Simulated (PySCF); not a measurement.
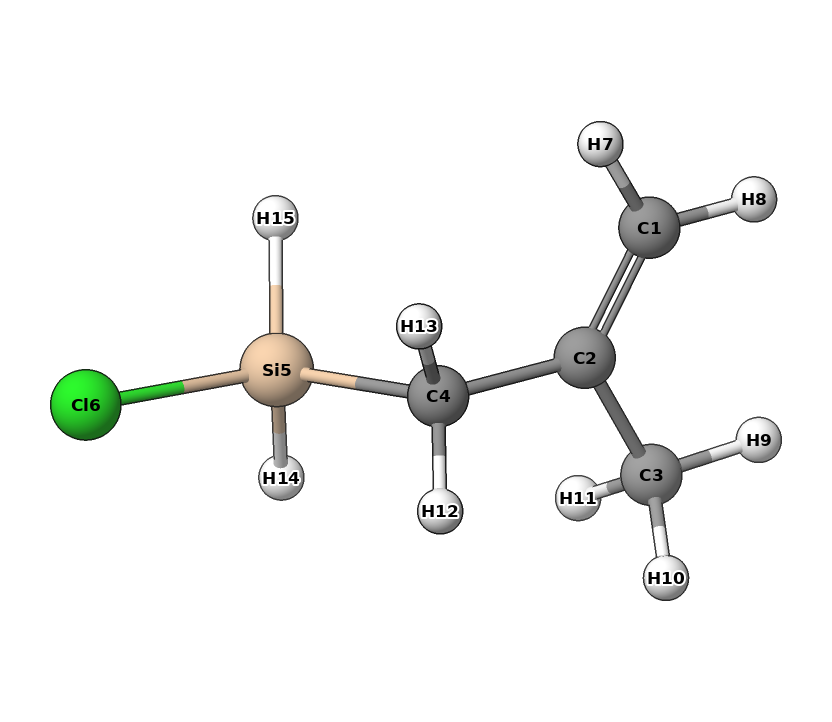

The computed structure is the end point of a GFN2-xTB optimisation. No frequency run is at hand to confirm it as a minimum. Properties computed with B3LYP/pcJ-1 indirect spin-spin coupling, non-relativistic, gas phase (PySCF 2.14.0). Isotopes: 13C, 1H, 29Si.

Give the spin–spin coupling constants of these pairs, with the number of bonds between them: C4/Si5, Si5/H14, Si5/H15, C2/Si5, Si5/H12, Si5/H13, C1/Si5, C3/Si5.

| pair | bonds apart | J (Hz) |
| --- | --- | --- |
| C4, Si5 | 1 | −51.8 |
| Si5, H14 | 1 | −235.0 |
| Si5, H15 | 1 | −250.2 |
| C2, Si5 | 2 | 3.9 |
| Si5, H12 | 2 | 9.4 |
| Si5, H13 | 2 | 9.1 |
| C1, Si5 | 3 | −5.6 |
| C3, Si5 | 3 | −1.3 |

The geometry is semi-empirical. Around Si such bond lengths and angles can be off by a tenth of an ångström or more and by several degrees, and values that hang on the shape move with them.

Cost: the B3LYP/pcJ-1 indirect spin-spin coupling run behind this (15 atoms in its input) needed 1.7 min of wall time on one thread (processor not recorded).
